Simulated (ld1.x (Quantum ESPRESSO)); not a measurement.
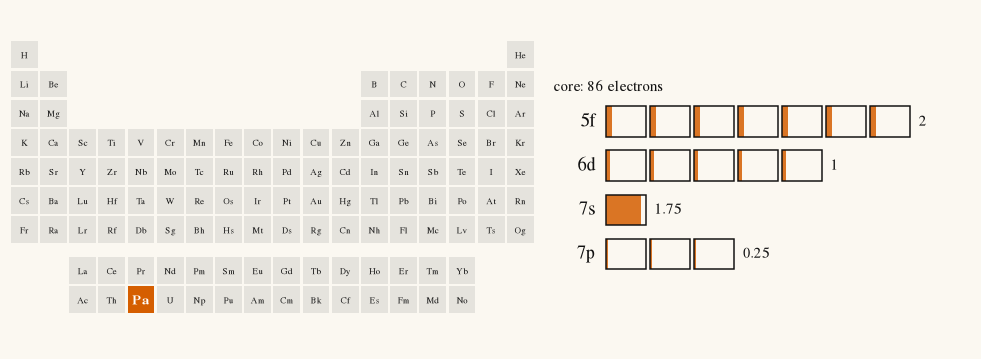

Left, the place of protactinium in the periodic table; right, the valence shells of the reference configuration: a box for each of the 2l + 1 orbitals, shaded by the share of the shell that is filled, with the electron count at the right.

# Pseudopotential generation: Pa (part 1 of 2)

System: protactinium (Pa, Z = 91), core [Rn], reference valence 5f2 6d1 7s1.75 7p0.25, valence charge 5.
Method: TM potential, PBE, non-relativistic, made with ld1.x (Quantum ESPRESSO) 7.5.

### Input file
```
 &input
   title='Pa', zed=91., rel=0, dft='PBE', iswitch=3,
   config='[Rn] 5f2 6d1 7s1.75 7p0.25',
   nld=4, rlderiv=3.80, eminld=-3.0, emaxld=5.0, deld=0.02
 /
 &inputp
   pseudotype=2, tm=.true., lloc=3,
   nlcc=.true., rcore=0.95,
   file_pseudopw='Pa.UPF', file_wfcaegen='ae.wfc', file_wfcncgen='nc.wfc', file_beta='beta', file_chi='chi'
 /
4
7S  1  0   1.75   0.00  3.50  3.50  0.0
7P  2  1   0.25   0.00  3.25  3.25  0.0
6D  3  2   1.00   0.00  2.40  2.40  0.0
5F  4  3   2.00   0.00  1.80  1.80  0.0
 &test
   configts(1)='5f2 6d1 7s1.75 7p0.25'
 /
```

### Input of the test run
```
 &input
   title='Pa', zed=91., rel=0, dft='PBE', iswitch=2,
   config='[Rn] 5f2 6d1 7s1.75 7p0.25'
 /
 &test
   file_pseudo='Pa.UPF', nconf=8,
   configts(1)='5f2 6d1 7s1.75 7p0.25',
   configts(2)='5f2 6d1 7s2 7p0',
   configts(3)='5f2 6d1 7s1 7p0',
   configts(4)='5f2 6d1 7s0 7p0',
   configts(5)='5f3 6d0 7s1 7p0',
   configts(6)='5f2 6d0 7s0 7p0',
   configts(7)='5f2 6d1 7s1 7p1',
   configts(8)='5f1 6d0 7s0 7p0'
 /
```

Hardware: 1 CPU thread, shared host.

Launched with:
```bash
ld1.x < Pa.in > Pa.out
```

### Output
```
     Program LD1 v.7.5
     --------------------------- All-electron run ----------------------------

     Pa

     atomic number is 91.00
     dft =PBE   lsd =0 sic =0 latt =0  beta=0.20 tr2=1.0E-14
     Exchange-correlation= PBE
                           (   1   4   3   4   0   0   0)
     mesh =1291 r(mesh) = 100.90107 a.u. xmin = -7.00 dx = 0.01250
     1 Ry =  13.60569312 eV

     n l     nl                  e(Ry)          e(Ha)          e(eV)
     1 0     1S 1( 2.00)     -7217.0509     -3608.5255    -98192.9804
     2 0     2S 1( 2.00)     -1248.3393      -624.1697    -16984.5218
     2 1     2P 1( 6.00)     -1207.2182      -603.6091    -16425.0406
     3 0     3S 1( 2.00)      -313.0798      -156.5399     -4259.6682
     3 1     3P 1( 6.00)      -293.0307      -146.5154     -3986.8861
     4 0     4S 1( 2.00)       -78.2463       -39.1231     -1064.5945
     4 1     4P 1( 6.00)       -69.0417       -34.5208      -939.3602
     3 2     3D 1(10.00)      -255.5834      -127.7917     -3477.3887
     5 0     5S 1( 2.00)       -16.9647        -8.4823      -230.8161
     5 1     5P 1( 6.00)       -13.4479        -6.7239      -182.9674
     4 2     4D 1(10.00)       -51.9003       -25.9501      -706.1390
     6 0     6S 1( 2.00)        -2.5815        -1.2908       -35.1234
     5 2     5D 1(10.00)        -7.3370        -3.6685       -99.8245
     4 3     4F 1(14.00)       -28.2086       -14.1043      -383.7981
     6 1     6P 1( 6.00)        -1.6095        -0.8047       -21.8981
     5 3     5F 1( 2.00)        -0.6398        -0.3199        -8.7051
     6 2     6D 1( 1.00)        -0.2901        -0.1451        -3.9476
     7 0     7S 1( 1.75)        -0.2595        -0.1298        -3.5311
     7 1     7P 1( 0.25)        -0.1130        -0.0565        -1.5368

     final scf error:  1.1E-15 reached in  39 iterations

     Etot =  -50022.292083 Ry,  -25011.146041 Ha, -680587.955384 eV

     Ekin =   50012.045834 Ry,   25006.022917 Ha,  680448.548069 eV
     Encl = -118664.756566 Ry,  -59332.378283 Ha,-1614516.262351 eV
     Eh   =   19485.271707 Ry,    9742.635854 Ha,  265110.627267 eV
     Exc  =    -854.853058 Ry,    -427.426529 Ha,  -11630.868369 eV

     normalization and overlap integrals

     s(1S/1S) =  1.000000  <r> =   0.0166  <r2> =    0.0004  r(max) =   0.0110
     s(2S/2S) =  1.000000  <r> =   0.0696  <r2> =    0.0057  r(max) =   0.0594
     s(2P/2P) =  1.000000  <r> =   0.0587  <r2> =    0.0042  r(max) =   0.0463
     s(3S/3S) =  1.000000  <r> =   0.1734  <r2> =    0.0342  r(max) =   0.1615
     s(3P/3P) =  1.000000  <r> =   0.1645  <r2> =    0.0313  r(max) =   0.1517
     s(4S/4S) =  1.000000  <r> =   0.3710  <r2> =    0.1548  r(max) =   0.3549
     s(4P/4P) =  1.000000  <r> =   0.3707  <r2> =    0.1556  r(max) =   0.3505
     s(3D/3D) =  1.000000  <r> =   0.1426  <r2> =    0.0237  r(max) =   0.1181
     s(5S/5S) =  1.000000  <r> =   0.7709  <r2> =    0.6631  r(max) =   0.7328
     s(5P/5P) =  1.000000  <r> =   0.8054  <r2> =    0.7269  r(max) =   0.7514
     s(4D/4D) =  1.000000  <r> =   0.3676  <r2> =    0.1552  r(max) =   0.3376
     s(6S/6S) =  1.000000  <r> =   1.7214  <r2> =    3.3057  r(max) =   1.5709
     s(5D/5D) =  1.000000  <r> =   0.9013  <r2> =    0.9212  r(max) =   0.8099
     s(4F/4F) =  1.000000  <r> =   0.3560  <r2> =    0.1481  r(max) =   0.2870
     s(6P/6P) =  1.000000  <r> =   1.9378  <r2> =    4.2187  r(max) =   1.7361
     s(5F/5F) =  1.000000  <r> =   1.3722  <r2> =    2.2947  r(max) =   1.0399
     s(6D/6D) =  1.000000  <r> =   2.9995  <r2> =   10.6230  r(max) =   2.3144
     s(7S/7S) =  1.000000  <r> =   4.7286  <r2> =   25.1707  r(max) =   4.1129
     s(7P/7P) =  1.000000  <r> =   6.1036  <r2> =   42.3833  r(max) =   5.1507

     ------------------------ End of All-electron run ------------------------

     --------------------- Generating NC pseudopotential ---------------------

      Generating local pot.: lloc=3, matching radius rcloc =   1.8000

      Computing core charge for nlcc:

       r > 0.95 : true rho core
       r < 0.95 : rho core = a sin(br)/r    a=  41.83  b=   2.64

      Integrated core pseudo-charge :  29.24

      Wfc   7S  rcut= 3.540  Using Troullier-Martins method

      Wfc   7P  rcut= 3.284  Using Troullier-Martins method

      Wfc   6D  rcut= 2.373  Using Troullier-Martins method

     ------------------- End of pseudopotential generation -------------------

     --------------------------- All-electron run ----------------------------

     Pa

     atomic number is 91.00
     dft =PBE   lsd =0 sic =0 latt =0  beta=0.20 tr2=1.0E-14
     Exchange-correlation= PBE
                           (   1   4   3   4   0   0   0)
     mesh =1291 r(mesh) = 100.90107 a.u. xmin = -7.00 dx = 0.01250
     1 Ry =  13.60569312 eV

     n l     nl                  e(Ry)          e(Ha)          e(eV)
     1 0     1S 1( 2.00)     -7217.0509     -3608.5255    -98192.9804
     2 0     2S 1( 2.00)     -1248.3393      -624.1697    -16984.5218
     2 1     2P 1( 6.00)     -1207.2182      -603.6091    -16425.0406
     3 0     3S 1( 2.00)      -313.0798      -156.5399     -4259.6682
     3 1     3P 1( 6.00)      -293.0307      -146.5154     -3986.8861
     4 0     4S 1( 2.00)       -78.2463       -39.1231     -1064.5945
     4 1     4P 1( 6.00)       -69.0417       -34.5208      -939.3602
     3 2     3D 1(10.00)      -255.5834      -127.7917     -3477.3887
     5 0     5S 1( 2.00)       -16.9647        -8.4823      -230.8161
     5 1     5P 1( 6.00)       -13.4479        -6.7239      -182.9674
     4 2     4D 1(10.00)       -51.9003       -25.9501      -706.1390
     6 0     6S 1( 2.00)        -2.5815        -1.2908       -35.1234
     5 2     5D 1(10.00)        -7.3370        -3.6685       -99.8245
     4 3     4F 1(14.00)       -28.2086       -14.1043      -383.7981
     6 1     6P 1( 6.00)        -1.6095        -0.8047       -21.8981
     5 3     5F 1( 2.00)        -0.6398        -0.3199        -8.7051
     6 2     6D 1( 1.00)        -0.2901        -0.1451        -3.9476
     7 0     7S 1( 1.75)        -0.2595        -0.1298        -3.5311
     7 1     7P 1( 0.25)        -0.1130        -0.0565        -1.5368

     final scf error:  1.1E-15 reached in  39 iterations

     Etot =  -50022.292083 Ry,  -25011.146041 Ha, -680587.955384 eV

     Ekin =   50012.045834 Ry,   25006.022917 Ha,  680448.548069 eV
     Encl = -118664.756566 Ry,  -59332.378283 Ha,-1614516.262351 eV
     Eh   =   19485.271707 Ry,    9742.635854 Ha,  265110.627267 eV
     Exc  =    -854.853058 Ry,    -427.426529 Ha,  -11630.868369 eV

     normalization and overlap integrals

     s(1S/1S) =  1.000000  <r> =   0.0166  <r2> =    0.0004  r(max) =   0.0110
     s(2S/2S) =  1.000000  <r> =   0.0696  <r2> =    0.0057  r(max) =   0.0594
     s(2P/2P) =  1.000000  <r> =   0.0587  <r2> =    0.0042  r(max) =   0.0463
     s(3S/3S) =  1.000000  <r> =   0.1734  <r2> =    0.0342  r(max) =   0.1615
     s(3P/3P) =  1.000000  <r> =   0.1645  <r2> =    0.0313  r(max) =   0.1517
     s(4S/4S) =  1.000000  <r> =   0.3710  <r2> =    0.1548  r(max) =   0.3549
     s(4P/4P) =  1.000000  <r> =   0.3707  <r2> =    0.1556  r(max) =   0.3505
     s(3D/3D) =  1.000000  <r> =   0.1426  <r2> =    0.0237  r(max) =   0.1181
     s(5S/5S) =  1.000000  <r> =   0.7709  <r2> =    0.6631  r(max) =   0.7328
     s(5P/5P) =  1.000000  <r> =   0.8054  <r2> =    0.7269  r(max) =   0.7514
     s(4D/4D) =  1.000000  <r> =   0.3676  <r2> =    0.1552  r(max) =   0.3376
     s(6S/6S) =  1.000000  <r> =   1.7214  <r2> =    3.3057  r(max) =   1.5709
     s(5D/5D) =  1.000000  <r> =   0.9013  <r2> =    0.9212  r(max) =   0.8099
     s(4F/4F) =  1.000000  <r> =   0.3560  <r2> =    0.1481  r(max) =   0.2870
     s(6P/6P) =  1.000000  <r> =   1.9378  <r2> =    4.2187  r(max) =   1.7361
     s(5F/5F) =  1.000000  <r> =   1.3722  <r2> =    2.2947  r(max) =   1.0399
     s(6D/6D) =  1.000000  <r> =   2.9995  <r2> =   10.6230  r(max) =   2.3144
     s(7S/7S) =  1.000000  <r> =   4.7286  <r2> =   25.1707  r(max) =   4.1129
     s(7P/7P) =  1.000000  <r> =   6.1036  <r2> =   42.3833  r(max) =   5.1507

     ------------------------ End of All-electron run ------------------------

     Computing logarithmic derivative in   3.79206
     Computing logarithmic derivative in   3.79206
     Computing the partial wave expansion
     R is outside the sphere for l=    0 j= 0.00
     R is outside the sphere for l=    1 j= 0.00
     R is outside the sphere for l=    2 j= 0.00
       no projector for channel:   3

     ---------------------- Testing the pseudopotential ----------------------

     Pa

     atomic number is 91.00   valence charge is  5.00
     dft =PBE   lsd =0 sic =0 latt =0  beta=0.20 tr2=1.0E-14
     mesh =1291 r(mesh) = 100.90107 xmin = -7.00 dx = 0.01250

     n l     nl             e AE (Ry)        e PS (Ry)    De AE-PS (Ry)
     4 3     5F   1( 2.00)       -0.63981       -0.63981       -0.00000
     3 2     6D   1( 1.00)       -0.29015       -0.29015        0.00000
     1 0     7S   1( 1.75)       -0.25953       -0.25953        0.00000
     2 1     7P   1( 0.25)       -0.11295       -0.11295       -0.00000

     eps = 8.5E-15  iter = 13

     Etot =  -50022.292083 Ry,  -25011.146041 Ha, -680587.955384 eV
     Etotps =   -68.028715 Ry,     -34.014358 Ha,    -925.577820 eV

     Ekin =      24.631549 Ry,      12.315775 Ha,     335.129303 eV
     Encl =     -38.017214 Ry,     -19.008607 Ha,    -517.250546 eV
     Ehrt =       7.860386 Ry,       3.930193 Ha,     106.946004 eV
     Ecxc =     -63.548881 Ry,     -31.774441 Ha,    -864.626574 eV
     (Ecc =     -58.335281 Ry,     -29.167640 Ha,    -793.691927 eV)
     Epseu=       1.045444 Ry,       0.522722 Ha,      14.223992 eV

     ---------------------- End of pseudopotential test ----------------------
```

### Output of the test run (extracts)
```
     ---------------------- Testing the pseudopotential ----------------------

     Pa

     atomic number is 91.00   valence charge is  5.00
     dft =PBE   lsd =0 sic =0 latt =0  beta=0.20 tr2=1.0E-14
     mesh =1291 r(mesh) = 100.90107 xmin = -7.00 dx = 0.01250

     n l     nl             e AE (Ry)        e PS (Ry)    De AE-PS (Ry)
     4 3     5F   1( 2.00)       -0.63981       -0.63981       -0.00000
     3 2     6D   1( 1.00)       -0.29015       -0.29015        0.00000
     1 0     7S   1( 1.75)       -0.25953       -0.25953        0.00000
     2 1     7P   1( 0.25)       -0.11295       -0.11295       -0.00000

     eps = 8.5E-15  iter = 13

     Etot =  -50022.292086 Ry,  -25011.146043 Ha, -680587.955430 eV
     Etotps =   -68.028715 Ry,     -34.014358 Ha,    -925.577820 eV

     Ekin =      24.631549 Ry,      12.315775 Ha,     335.129303 eV
     Encl =     -38.017214 Ry,     -19.008607 Ha,    -517.250546 eV
     Ehrt =       7.860386 Ry,       3.930193 Ha,     106.946004 eV
     Ecxc =     -63.548881 Ry,     -31.774441 Ha,    -864.626574 eV
     (Ecc =     -58.335281 Ry,     -29.167640 Ha,    -793.691927 eV)
     Epseu=       1.045444 Ry,       0.522722 Ha,      14.223992 eV

     ---------------------- End of pseudopotential test ----------------------

     ---------------------- Testing the pseudopotential ----------------------

     Pa

     atomic number is 91.00   valence charge is  5.00
     dft =PBE   lsd =0 sic =0 latt =0  beta=0.20 tr2=1.0E-14
     mesh =1291 r(mesh) = 100.90107 xmin = -7.00 dx = 0.01250

     n l     nl             e AE (Ry)        e PS (Ry)    De AE-PS (Ry)
     4 3     5F   1( 2.00)       -0.62248       -0.62483        0.00235
     3 2     6D   1( 1.00)       -0.27589       -0.27610        0.00020
     1 0     7S   1( 2.00)       -0.24991       -0.24989       -0.00002
     2 1     7P   1( 0.00)       -0.10452       -0.10463        0.00011

     eps = 9.3E-15  iter = 12

     Etot =  -50022.328570 Ry,  -25011.164285 Ha, -680588.451817 eV
     Etotps =   -68.065189 Ry,     -34.032594 Ha,    -926.074071 eV
     dEtot_ae =      -0.036484 Ry
     dEtot_ps =      -0.036474 Ry,   Delta E=      -0.000010 Ry

     Ekin =      24.592443 Ry,      12.296221 Ha,     334.597230 eV
     Encl =     -38.032164 Ry,     -19.016082 Ha,    -517.453949 eV
     Ehrt =       7.927583 Ry,       3.963791 Ha,     107.860261 eV
     Ecxc =     -63.558831 Ry,     -31.779416 Ha,    -864.761954 eV
     (Ecc =     -58.335281 Ry,     -29.167640 Ha,    -793.691927 eV)
     Epseu=       1.005780 Ry,       0.502890 Ha,      13.684340 eV

     ---------------------- End of pseudopotential test ----------------------

     ---------------------- Testing the pseudopotential ----------------------

     Pa

     atomic number is 91.00   valence charge is  5.00
     dft =PBE   lsd =0 sic =0 latt =0  beta=0.20 tr2=1.0E-14
     mesh =1291 r(mesh) = 100.90107 xmin = -7.00 dx = 0.01250

     n l     nl             e AE (Ry)        e PS (Ry)    De AE-PS (Ry)
     4 3     5F   1( 2.00)       -1.02587       -1.02447       -0.00140
     3 2     6D   1( 1.00)       -0.65648       -0.65601       -0.00048
     1 0     7S   1( 1.00)       -0.57100       -0.57135        0.00035
     2 1     7P   1( 0.00)       -0.38855       -0.38836       -0.00019

     eps = 3.9E-15  iter = 10

     Etot =  -50021.921078 Ry,  -25010.960539 Ha, -680582.907607 eV
     Etotps =   -67.657701 Ry,     -33.828850 Ha,    -920.529917 eV
     dEtot_ae =       0.371008 Ry
     dEtot_ps =       0.371014 Ry,   Delta E=      -0.000006 Ry

     Ekin =      24.629226 Ry,      12.314613 Ha,     335.097687 eV
     Encl =     -36.040077 Ry,     -18.020038 Ha,    -490.350225 eV
     Ehrt =       6.191969 Ry,       3.095984 Ha,      84.246029 eV
     Ecxc =     -63.299611 Ry,     -31.649805 Ha,    -861.235079 eV
     (Ecc =     -58.335281 Ry,     -29.167640 Ha,    -793.691927 eV)
     Epseu=       0.860792 Ry,       0.430396 Ha,      11.711671 eV

     ---------------------- End of pseudopotential test ----------------------
```

(Continued in part 2.) Outcome of the run: generated, with a ghost state.

The run behind this took 2.1 s (wall time) on one thread (processor not recorded).
